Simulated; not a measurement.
# Dielectric response of SrO (110) films, part 2 of 6

How well do thin rocksalt SrO (110) films screen a perpendicular field?

Plane-wave DFT, PBEsol, built-in PAW.

So far. Step 2 (Relaxation, 10 atoms, units 5): The gap is 1.70 eV, with the valence edge 3.11 eV and the conduction edge 1.40 eV under the upper vacuum level.

**3. The relaxed film, single point, 10 atoms, units 5**

The film was relaxed beforehand; a single point on the relaxed positions gives its levels and potential.

input.yaml reads:

```yaml
crystal:
  lattice:
    - [3.64867099, 0.0, 0.0]
    - [0.0, 5.16, 0.0]
    - [0.0, 0.0, 25.2973419818]
  atoms:
    - { symbol: Sr, position: [0.5, 0.5, 0.3615128791] }
    - { symbol: O, position: [0.5, 0.0, 0.3649165741] }
    - { symbol: Sr, position: [0.0, 0.0, 0.426464398] }
    - { symbol: O, position: [0.0, 0.5, 0.4248371372] }
    - { symbol: Sr, position: [0.5, 0.5, 0.4999999995] }
    - { symbol: O, position: [0.5, 0.0, 0.5000000005] }
    - { symbol: Sr, position: [0.0, 0.0, 0.573535603] }
    - { symbol: O, position: [0.0, 0.5, 0.5751628622] }
    - { symbol: Sr, position: [0.5, 0.5, 0.6384871198] }
    - { symbol: O, position: [0.5, 0.0, 0.6350834264] }
kpoints:
  mp_grid: { grid: [8, 6, 1] }
hamiltonian:
  xc: pbesol
scf:
  occupations: { method: fixed }
  convergence: { dr2_threshold: 1.0e-09 }
efield:
  axis: 3
  dipole_correction: true
  ramp_position: 0.97
  ramp_width: 0.06
output:
  eigenvalues: true
  write_potential: true
  write_density: true
  volumetric_format: npy
```

Run with:

```console
dft run input.yaml --threads 4 --pin off --max-ram 16384MiB --backend cpu --events-out ev --progress --plain --runs-dir out
```

Numbers of over 12 decimals in the logs are rounded to 6 here.

What it wrote:

```text
[...]
Crystal: 10 atoms, lattice volume = 476.277 Å³
Basis set: ecut = 420 eV, 9317 PW (Γ)
Bands: 50, of which v1, the nominal top of the filled ones, is band 40 counted from 1 (39 counted from 0)
Symmetry: 4 space group operations
k-points: 20 of 48
[...]
SCF iter   1: F=—  HF=-20277.596518 eV  |F-HF|=—  |Δ(HF+E_count)|=         —  Δρ=7.78e-3  dr2=2.67e-1  ethr=1.77e-3  p=-0.000 e·Å  D=-3.26e-9 V/Å  ΔV_dip=0.00 eV  dr2_dipole=1.23e-9  V_vac-E_F(+/−)=3.14/3.14 eV  ⟨swp⟩=6.5  Hψ=4850  notcnv=0  defer=164
[...]
SCF iter  10: F=-20277.543660 eV  HF=-20277.543660 eV  |F-HF|=4.84e-10  |Δ(HF+E_count)|=   4.68e-9  Δρ=2.96e-7  dr2=3.43e-10  ethr=1.25e-12  p=-0.000 e·Å  D=-3.36e-8 V/Å  ΔV_dip=0.00 eV  dr2_dipole=5.84e-16  V_vac-E_F(+/−)=3.11/3.11 eV  ⟨swp⟩=21.9  Hψ=6622  notcnv=0
SCF 1 converged in 10 iterations: F = -20277.543660 eV  dr2 = 3.43e-10
[...]
SCF converged after 10 iterations
Free energy (F): -20277.543660 eV
[...]
Internal energy: -20277.543660 eV  (E = F + TS)
E sigma→0 (E₀):  -20277.543660 eV
Fermi energy:    1.058288 eV
Dipole field:    D = -0.000000 V/Å  (p = -0.000000 e·Å, saw-weighted, corrected)
Work function:   Φ+ = 3.1066 eV   Φ− = 3.1066 eV
[...]
--- Band table (eV; the first three rows and the last of 20) ---
  k-point 0: bands = [... 36 lower, 0.6543, 0.7342, 0.7615, 1.0583, 2.7592, 2.9753, 3.6995, 4.1803, ... 6 higher]
  k-point 1: bands = [... 36 lower, 0.3215, 0.7294, 0.7311, 1.0276, 2.9295, 3.1026, 3.7947, 4.3367, ... 6 higher]
  k-point 2: bands = [... 36 lower, 0.1054, 0.6723, 0.6766, 0.9692, 3.2757, 3.4066, 3.9901, 4.7623, ... 6 higher]
  k-point 19: bands = [... 36 lower, 0.2299, 0.4922, 0.6502, 0.6893, 4.8103, 4.8167, 5.8369, 5.9983, ... 6 higher]
```

It took 20 s on 4 threads of Arm Neoverse V1, shared host; peak memory 1.1 GiB.

In the SCF lines HF is the Harris–Foulkes energy and dr2 the Hartree energy of the density residual, in eV; the loop may stop once dr2 is under the threshold and the program's other checks hold. Hψ counts applications of the Hamiltonian.

This step gave:

```
gap on the k-mesh             : 1.701 eV
dipole along the normal       : -3.30e-8 e·Å
ionisation energy, upper face : 3.107 eV
electron affinity, upper face : 1.406 eV
```

Running mean over 1.824 Å of the planar mean; the ramp of the sawtooth is left out. Electron's electrostatic potential energy less the highest filled level against z:

| z (Å) | electron's electrostatic potential energy less the highest filled level (eV) |
| --- | --- |
| 4 | 3.11 |
| 5 | 3.10 |
| 6 | 3.09 |
| 7 | 2.94 |
| 8 | 0.389 |
| 9 | -5.86 |
| 10 | -7.88 |
| 11 | -6.25 |
| 12 | -6.03 |
| 13 | -6.21 |
| 14 | -6.05 |
| 15 | -7.46 |
| 16 | -6.46 |
| 17 | -1.99 |
| 18 | 2.76 |
| 19 | 3.07 |
| 20 | 3.10 |
| 21 | 3.11 |
| 22 | 3.11 |

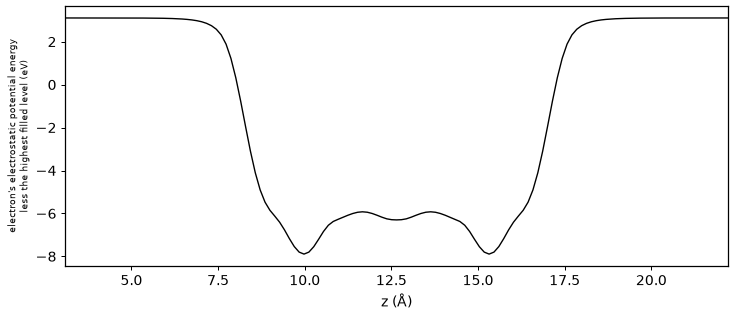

Electron's electrostatic potential energy less the highest filled level, plotted against z.

The gap is 1.70 eV, with the valence edge 3.11 eV and the conduction edge 1.41 eV under the upper vacuum level.

**4. Single point, 10 atoms, units 5, field 0.05 V/Å**

A sawtooth potential applies the field, turning back in the middle of the vacuum. With the dipole correction the typed value is the field outside the slab. The induced dipole is small, so the SCF threshold is tight.

input.yaml, as its differences from that of step 3:

```diff
@@ -22,3 +22,3 @@
   occupations: { method: fixed }
-  convergence: { dr2_threshold: 1.0e-09 }
+  convergence: { dr2_threshold: 1.0e-10 }
 efield:
@@ -28,4 +28,4 @@
   ramp_width: 0.06
+  amplitude: 0.05
 output:
-  eigenvalues: true
   write_potential: true
```

What it wrote:

```text
[...]
Crystal: 10 atoms, lattice volume = 476.277 Å³
Basis set: ecut = 420 eV, 9317 PW (Γ)
Bands: 50, of which v1, the nominal top of the filled ones, is band 40 counted from 1 (39 counted from 0)
Symmetry: 4 space group operations
k-points: 20 of 48
[...]
SCF iter   1: F=—  HF=-20291.644566 eV  |F-HF|=—  |Δ(HF+E_count)|=         —  Δρ=8.27e-2  dr2=4.84e1  ethr=3.10e-3  p=0.054 e·Å  D=2.05e-2 V/Å  ΔV_dip=-0.52 eV  dr2_dipole=5.03e-4  V_vac-E_F(+/−)=12.94/12.31 eV  ⟨swp⟩=8.6  Hψ=5674  notcnv=0  defer=155
[...]
SCF iter  15: F=-20277.544692 eV  HF=-20277.544692 eV  |F-HF|=1.82e-11  |Δ(HF+E_count)|=  6.29e-10  Δρ=1.38e-7  dr2=7.90e-11  ethr=1.00e-12  p=0.041 e·Å  D=1.57e-2 V/Å  ΔV_dip=-0.40 eV  dr2_dipole=1.80e-13  V_vac-E_F(+/−)=3.46/2.71 eV  ⟨swp⟩=20.1  Hψ=6878  notcnv=0
SCF 1 converged in 15 iterations: F = -20277.544692 eV  dr2 = 7.90e-11
[...]
SCF converged after 15 iterations
[...]
Free energy (F): -20277.544692 eV
[...]
Internal energy: -20277.544692 eV  (E = F + TS)
E sigma→0 (E₀):  -20277.544692 eV
Fermi energy:    1.062127 eV
Dipole field:    D = 0.015691 V/Å  (p = 0.041299 e·Å, saw-weighted, corrected)
Work function:   not extracted (applied field tilts the vacuum); planar V_es + V_field profile in the machine report
[...]
--- Band table (eV; the first three rows and the last of 20) ---
  k-point 0: bands = [... 36 lower, 0.6866, 0.7358, 0.7573, 1.0621, 2.7237, 3.0057, 3.6954, 4.0916, ... 6 higher]
  k-point 1: bands = [... 36 lower, 0.3531, 0.7268, 0.7312, 1.0314, 2.8867, 3.1407, 3.7918, 4.2433, ... 6 higher]
  k-point 2: bands = [... 36 lower, 0.1039, 0.6681, 0.6782, 0.9730, 3.2277, 3.4506, 3.9885, 4.6495, ... 6 higher]
  k-point 19: bands = [... 36 lower, 0.2249, 0.4967, 0.6224, 0.7163, 4.7483, 4.8778, 5.8294, 5.9525, ... 6 higher]
```

Elapsed: 27 s, on 4 threads; peak memory 1.1 GiB; 1.7 min of CPU time.

Numbers from this step:

| Quantity | Value |
| --- | --- |
| gap on the k-mesh | 1.662 eV |
| dipole along the normal | 0.04130 e·Å |

The dipole is 0.0413 e·Å, and the gap on the mesh 1.662 eV.

**5. Atoms held, 10 atoms, units 5, field -0.05 V/Å**

input.yaml, as its differences from that of step 4:

```diff
@@ -28,3 +28,3 @@
   ramp_width: 0.06
-  amplitude: 0.05
+  amplitude: -0.05
 output:
```

What it wrote:

```text
[...]
Crystal: 10 atoms, lattice volume = 476.277 Å³
Basis set: ecut = 420 eV, 9317 PW (Γ)
Bands: 50, of which v1, the nominal top of the filled ones, is band 40 counted from 1 (39 counted from 0)
Symmetry: 4 space group operations
k-points: 20 of 48
[...]
k-point 0: bands = [... 36 lower, 0.6866, 0.7358, 0.7573, 1.0621, 2.7237, 3.0057, 3.6954, 4.0916, ... 6 higher]
  k-point 1: bands = [... 36 lower, 0.3531, 0.7268, 0.7312, 1.0314, 2.8867, 3.1407, 3.7918, 4.2433, ... 6 higher]
  k-point 2: bands = [... 36 lower, 0.1039, 0.6681, 0.6782, 0.9730, 3.2277, 3.4507, 3.9885, 4.6495, ... 6 higher]
  k-point 19: bands = [... 36 lower, 0.2249, 0.4967, 0.6224, 0.7163, 4.7483, 4.8778, 5.8294, 5.9525, ... 6 higher]
[key lines of the parts left out:]
SCF converged after 15 iterations
Free energy (F): -20277.544692 eV
Fermi energy:    1.062128 eV
Dipole field:    D = -0.015691 V/Å  (p = -0.041300 e·Å, saw-weighted, corrected)
```

Wall time 28 s (4 threads); peak memory 1.1 GiB; 1.7 min of CPU time.

The dipole is -0.0413 e·Å, and the gap on the mesh 1.662 eV.

**6. Response with the atoms held, 10 atoms, units 5**

This step: plane-wave DFT, PBEsol, built-in PAW; response to a field along the normal, atoms held.

The two fields give this film's response with the atoms held: the electronic part.

Numbers from this step:

| Property | Result |
| --- | --- |
| equivalent conductor thickness p/(ε₀AE) | 7.939 Å |
| distance between the outer atoms | 7.007 Å |
| thickness | 9.122 Å |

Local field over the applied field, running mean. From the potentials at -0.05 and 0.05 V/Å; running mean over 1.824 Å, taken twice. Table of local field over applied field by z:

| z (Å) | local field over applied field |
| --- | --- |
| 5 | 0.987 |
| 6 | 0.943 |
| 7 | 0.793 |
| 8 | 0.503 |
| 9 | 0.241 |
| 10 | 0.178 |
| 11 | 0.233 |
| 12 | 0.264 |
| 13 | 0.265 |
| 14 | 0.248 |
| 15 | 0.191 |
| 16 | 0.201 |
| 17 | 0.410 |
| 18 | 0.718 |
| 19 | 0.914 |
| 20 | 0.980 |
| 21 | 0.996 |

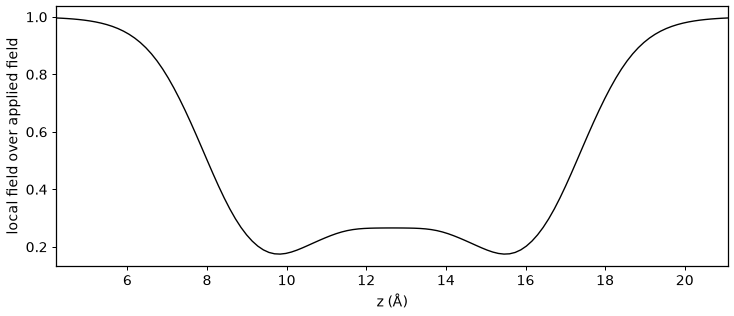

Local field over applied field, plotted against z.

The induced electron density oscillates, so the rows of the table below give means over windows of 1 Å about each position, cut where the curve ends. Its maxima inside the range that stand out by 2 % of the span (Å: e/Å³ per V/Å): 8.2: 0.00294, 9.3: 0.00112, 10.3: -2.8e-4, 11.0: -3.6e-4, 12.1: 0.00108, 12.8: 1.9e-4, 13.9: 9.2e-4, 14.6: 7.0e-4, 15.5: 7.1e-4, 16.3: 6.8e-5. Its minima: 9.0: -6.8e-5, 9.8: -7.1e-4, 10.7: -7.0e-4, 11.4: -9.2e-4, 12.5: -1.9e-4, 13.2: -0.00108, 14.3: 3.6e-4, 15.0: 2.8e-4, 16.0: -0.00112, 17.1: -0.00294.

Electrons, planar mean, per unit field. Induced electron density against z; means over each step:

| z (Å) | induced electron density (e/Å³ per V/Å) |
| --- | --- |
| 5 | 6.7e-5 |
| 6 | 3.0e-4 |
| 7 | 0.00114 |
| 8 | 0.00257 |
| 9 | 8.0e-4 |
| 10 | -4.4e-4 |
| 11 | -6.5e-4 |
| 12 | 4.2e-4 |
| 13 | -4.4e-4 |
| 14 | 4.8e-4 |
| 15 | 5.2e-4 |
| 16 | -2.4e-4 |
| 17 | -0.00237 |
| 18 | -0.00159 |
| 19 | -4.6e-4 |
| 20 | -1.1e-4 |
| 21 | -2.8e-5 |

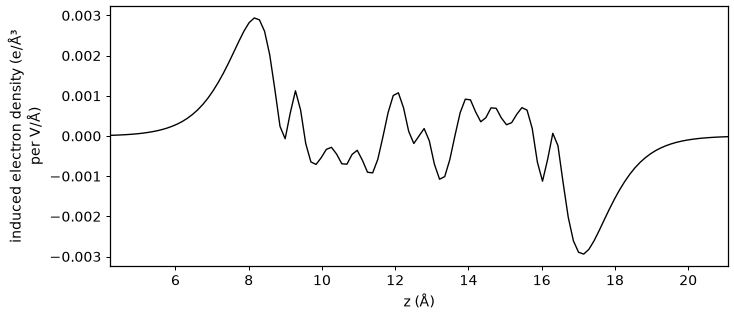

Induced electron density, plotted against z.

By hand: between -0.05 and 0.05 V/Å the dipole changes by 0.08260 e·Å, a slope of 0.8260 e·Å²/V. A perfect conductor of thickness t has p = ε₀AEt, so t = 180.95 × 0.8260 / 18.827 = 7.94 Å (e/ε₀ = 180.95 V·Å, A in Å²).

The induced dipole is that of a conductor 7.94 Å thick.

**7. Relaxing in the field, 10 atoms, field 0.05 V/Å**

This step: plane-wave DFT, PBEsol, built-in PAW.

Now the atoms may follow the field. A weak field makes forces of meV/Å to tens of meV/Å, so the force tolerance is set well below the usual one.

input.yaml, as its differences from that of step 5:

```diff
@@ -28,3 +28,6 @@
   ramp_width: 0.06
-  amplitude: -0.05
+  amplitude: 0.05
+relax:
+  f_tol: 0.0006
+  max_steps: 70
 output:
```

What it wrote:

```text
[...]
Crystal: 10 atoms, lattice volume = 476.277 Å³
Basis set: ecut = 420 eV, 9317 PW (Γ), exchange–correlation on 50×72×360 points (8 copies of the dense FFT grid, shifted against one another)
Bands: 50, of which v1, the nominal top of the filled ones, is band 40 counted from 1 (39 counted from 0)
Symmetry: 4 space group operations
k-points: 20 of 48
[...]
SCF iter   1: F=—  HF=-20291.644565 eV  |F-HF|=—  |Δ(HF+E_count)|=         —  Δρ=8.27e-2  dr2=4.84e1  ethr=3.10e-3  p=0.054 e·Å  D=2.05e-2 V/Å  ΔV_dip=-0.52 eV  dr2_dipole=5.03e-4  V_vac-E_F(+/−)=12.94/12.31 eV  ⟨swp⟩=8.6  Hψ=5621  notcnv=0  defer=154
[...]
SCF iter  15: F=-20277.544445 eV  HF=-20277.544445 eV  |F-HF|=3.64e-12  |Δ(HF+E_count)|=  6.44e-10  Δρ=1.36e-7  dr2=7.72e-11  ethr=1.00e-12  p=0.041 e·Å  D=1.57e-2 V/Å  ΔV_dip=-0.40 eV  dr2_dipole=2.14e-13  V_vac-E_F(+/−)=3.46/2.71 eV  ⟨swp⟩=7.0  Hψ=6508  notcnv=0
SCF 1 converged in 15 iterations: F = -20277.544445 eV  dr2 = 7.72e-11
[...]
relax step   1: F+E_penalty+E_count = -20277.54444520 eV  Δ(F+E_penalty+E_count) = +0.000e0 eV  max|allowed force component| = 3.244e-2 eV/Å  Δτ_max = 0.0000 Å  (15 SCF iters, accepted)
[...]
SCF iter  11: F=-20277.542635 eV  HF=-20277.542635 eV  |F-HF|=1.82e-11  |Δ(HF+E_count)|=  1.20e-10  Δρ=9.85e-8  dr2=2.46e-11  ethr=1.00e-12  p=0.076 e·Å  D=2.90e-2 V/Å  ΔV_dip=-0.73 eV  dr2_dipole=6.36e-14  V_vac-E_F(+/−)=3.29/2.87 eV  ⟨swp⟩=7.1  Hψ=5291  notcnv=0
SCF 2 converged in 11 iterations: F = -20277.542635 eV  dr2 = 2.46e-11
[...]
relax step   2: F+E_penalty+E_count = -20277.54263489 eV  Δ(F+E_penalty+E_count) = +1.810e-3 eV  max|allowed force component| = 1.000e-1 eV/Å  Δτ_max = 0.0155 Å  (11 SCF iters, rejected (line search))
SCF iter   1: F=—  HF=-20277.545725 eV  |F-HF|=—  |Δ(HF+E_count)|=         —  Δρ=4.94e-4  dr2=2.81e-3  ethr=4.32e-5  p=0.076 e·Å  D=2.90e-2 V/Å  ΔV_dip=-0.73 eV  dr2_dipole=1.20e-3  V_vac-E_F(+/−)=3.29/2.87 eV  ⟨swp⟩=5.0  Hψ=1880  notcnv=0  defer=160
[...]
SCF iter  10: F=-20277.544697 eV  HF=-20277.544697 eV  |F-HF|=4.00e-11  |Δ(HF+E_count)|=  9.82e-11  Δρ=1.49e-7  dr2=6.69e-11  ethr=1.00e-12  p=0.051 e·Å  D=1.94e-2 V/Å  ΔV_dip=-0.49 eV  dr2_dipole=1.51e-12  V_vac-E_F(+/−)=3.42/2.76 eV  ⟨swp⟩=8.1  Hψ=5787  notcnv=0
SCF 3 converged in 10 iterations: F = -20277.544697 eV  dr2 = 6.69e-11
relax step   3: F+E_penalty+E_count = -20277.54469689 eV  Δ(F+E_penalty+E_count) = -2.517e-4 eV  max|allowed force component| = 4.558e-3 eV/Å  Δτ_max = 0.0034 Å  (10 SCF iters, accepted)
[...]
relax step   4: F+E_penalty+E_count = -20277.54458418 eV  Δ(F+E_penalty+E_count) = +1.127e-4 eV  max|allowed force component| = 3.291e-2 eV/Å  Δτ_max = 0.0032 Å  (9 SCF iters, rejected (line search))
SCF iter   1: F=—  HF=-20277.544993 eV  |F-HF|=—  |Δ(HF+E_count)|=         —  Δρ=9.62e-5  dr2=1.60e-4  ethr=1.94e-6  p=0.056 e·Å  D=2.12e-2 V/Å  ΔV_dip=-0.54 eV  dr2_dipole=5.43e-5  V_vac-E_F(+/−)=3.40/2.78 eV  ⟨swp⟩=2.5  Hψ=1692  notcnv=0  defer=160
[...]
SCF iter   9: F=-20277.544699 eV  HF=-20277.544699 eV  |F-HF|=6.55e-11  |Δ(HF+E_count)|=  2.00e-10  Δρ=6.93e-8  dr2=1.85e-11  ethr=1.00e-12  p=0.051 e·Å  D=1.96e-2 V/Å  ΔV_dip=-0.49 eV  dr2_dipole=3.41e-13  V_vac-E_F(+/−)=3.42/2.76 eV  ⟨swp⟩=7.0  Hψ=5539  notcnv=0
SCF 5 converged in 9 iterations: F = -20277.544699 eV  dr2 = 1.85e-11
relax step   5: F+E_penalty+E_count = -20277.54469944 eV  Δ(F+E_penalty+E_count) = -2.555e-6 eV  max|allowed force component| = 5.243e-4 eV/Å  Δτ_max = 0.0004 Å  (9 SCF iters, accepted)
NSCF: frozen V_eff on 20 k-points
[...]
SCF converged after 9 iterations
[...]
Free energy (F): -20277.544699 eV
[...]
Internal energy: -20277.544699 eV  (E = F + TS)
E sigma→0 (E₀):  -20277.544699 eV
Fermi energy:    1.058313 eV
Dipole field:    D = 0.019559 V/Å  (p = 0.051480 e·Å, saw-weighted, corrected)
Work function:   not extracted (applied field tilts the vacuum); planar V_es + V_field profile in the machine report
[...]
--- Forces (eV/Å), atoms counted from 1 ---
  atom   1  Sr     0.00000000    -0.00000000    -0.00036298
  atom   2  O      0.00000000    -0.00000000    -0.00017938
  atom   3  Sr     0.00000000     0.00000000     0.00010143
  atom   4  O      0.00000000     0.00000000     0.00052445
  atom   5  Sr     0.00000000    -0.00000000    -0.00020000
  atom   6  O      0.00000000    -0.00000000    -0.00016552
  atom   7  Sr     0.00000000     0.00000000     0.00012790
  atom   8  O      0.00000000     0.00000000     0.00038103
  atom   9  Sr     0.00000000    -0.00000000    -0.00031139
  atom  10  O      0.00000000     0.00000000     0.00008622
  max |Σ_I F_I| component: 1.76e-6 eV/Å
--- Band table (eV; the first three rows and the last of 20) ---
  k-point 0: bands = [... 36 lower, 0.6570, 0.7341, 0.7614, 1.0583, 2.7486, 2.9845, 3.6984, 4.1254, ... 6 higher]
  k-point 1: bands = [... 36 lower, 0.3248, 0.7294, 0.7310, 1.0276, 2.9161, 3.1147, 3.7942, 4.2788, ... 6 higher]
  k-point 2: bands = [... 36 lower, 0.1054, 0.6722, 0.6766, 0.9692, 3.2606, 3.4201, 3.9902, 4.6896, ... 6 higher]
  k-point 19: bands = [... 36 lower, 0.2295, 0.4925, 0.6465, 0.6929, 4.7882, 4.8387, 5.8367, 5.9844, ... 6 higher]
--- Relaxed structure (5 steps of the walk, 3 accepted, 0 SCFs on fresh bases) ---
  F+E_penalty+E_count = -20277.54469944 eV   max|allowed force component| = 5.243e-4 eV/Å
  atoms:
    - { symbol: Sr, position: [0.5, 0.500000, 0.361620] }
    - { symbol: O, position: [0.5, 0, 0.364793] }
    - { symbol: Sr, position: [0.0, 0, 0.426465] }
    - { symbol: O, position: [0.0, 0.500000, 0.424856] }
    - { symbol: Sr, position: [0.5, 0.500000, 0.500114] }
    - { symbol: O, position: [0.5, 0, 0.499872] }
    - { symbol: Sr, position: [0.0, 0, 0.573537] }
    - { symbol: O, position: [0.0, 0.500000, 0.575183] }
    - { symbol: Sr, position: [0.5, 0.500000, 0.638598] }
    - { symbol: O, position: [0.5, 0, 0.634962] }
```

Run time: 69 s. Hardware: 4 threads; peak memory 0.96 GiB; 4.5 min of CPU time.

Hardly anything moved in the relaxation; the energy changed by under 0.2 meV an atom.

This step gave:

```yaml
gap_on_the_k_mesh: 1.690 eV
dipole_along_the_normal: 0.05148 e·Å
```

The relaxation took 5 steps and lowered the energy by 2.5e-4 eV; the largest force on the free atoms ends at 5.2e-4 eV/Å.

The dipole is 0.0515 e·Å, and the gap on the mesh 1.690 eV.

**8. Relaxing in the field, 10 atoms, field -0.05 V/Å**

The opposite sign, again from the field-free geometry; the difference of the two cancels what relaxes without a field.

input.yaml, as its differences from that of step 7:

```diff
@@ -28,3 +28,3 @@
   ramp_width: 0.06
-  amplitude: 0.05
+  amplitude: -0.05
 relax:
```

What it wrote:

```text
[...]
Crystal: 10 atoms, lattice volume = 476.277 Å³
Basis set: ecut = 420 eV, 9317 PW (Γ), exchange–correlation on 50×72×360 points (8 copies of the dense FFT grid, shifted against one another)
Bands: 50, of which v1, the nominal top of the filled ones, is band 40 counted from 1 (39 counted from 0)
Symmetry: 4 space group operations
k-points: 20 of 48
[...]
- { symbol: O, position: [0.5, 0, 0.365038] }
    - { symbol: Sr, position: [0.0, 0, 0.426463] }
    - { symbol: O, position: [0.0, 0.500000, 0.424817] }
    - { symbol: Sr, position: [0.5, 0.500000, 0.499886] }
    - { symbol: O, position: [0.5, 0, 0.500128] }
    - { symbol: Sr, position: [0.0, 0, 0.573535] }
    - { symbol: O, position: [0.0, 0.500000, 0.575144] }
    - { symbol: Sr, position: [0.5, 0.500000, 0.638380] }
    - { symbol: O, position: [0.5, 0, 0.635207] }
[key lines of the parts left out:]
SCF converged after 9 iterations
Free energy (F): -20277.544699 eV
Fermi energy:    1.058313 eV
Dipole field:    D = -0.019559 V/Å  (p = -0.051480 e·Å, saw-weighted, corrected)
```

The job ended after 69 s (4 threads; peak memory 0.96 GiB; 4.4 min of CPU time).

Hardly anything moved in the relaxation; the energy changed by under 0.2 meV an atom.

The relaxation took 5 steps and lowered the energy by 2.5e-4 eV; the largest force on the free atoms ends at 5.2e-4 eV/Å.

The dipole is -0.0515 e·Å, and the gap on the mesh 1.690 eV.

**9. Response with the atoms relaxed, 10 atoms, units 5**

This step: plane-wave DFT, PBEsol, built-in PAW; response to a field along the normal, atoms relaxed.

The two relaxed runs give the static response.

Numbers from this step:

* equivalent conductor thickness p/(ε₀AE): 9.896 Å

Local field over the applied field, running mean. From the potentials at -0.05 and 0.05 V/Å; running mean over 1.824 Å, taken twice. Local field over applied field against z:

| z (Å) | local field over applied field |
| --- | --- |
| 5 | 0.989 |
| 6 | 0.953 |
| 7 | 0.865 |
| 8 | 0.360 |
| 9 | -0.252 |
| 10 | 0.0170 |
| 11 | 0.369 |
| 12 | -0.0510 |
| 13 | -0.188 |
| 14 | 0.282 |
| 15 | 0.164 |
| 16 | -0.265 |
| 17 | 0.168 |
| 18 | 0.781 |
| 19 | 0.931 |
| 20 | 0.983 |
| 21 | 0.996 |

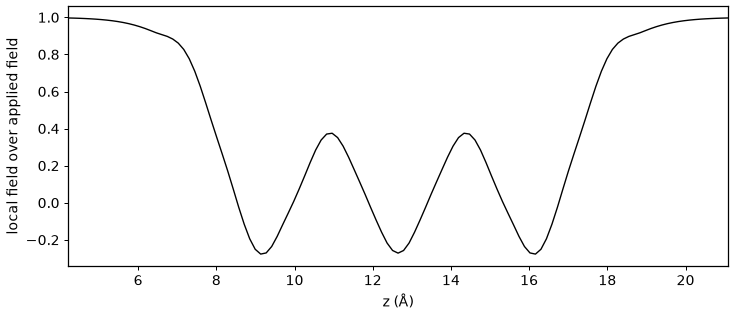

Local field over applied field, plotted against z.

The induced dipole is that of a conductor 9.90 Å thick.

(Continued in part 3 of 6.)

[Logs are printed without paths, hosts, clocks, repeated set-up lines and the standing remarks that a program may print on its own settings, such as how far it seeks lower states.]

[Hosts, paths, dates, database ids (printed as entryN), source tags and the programs' standing remarks are cut or masked in the printed files.]

[Maps of the electrostatic potential energy from the program leave out the sawtooth potential of an applied field or a dipole correction, so their vacuum need not be flat; planar profiles and work functions include it.]
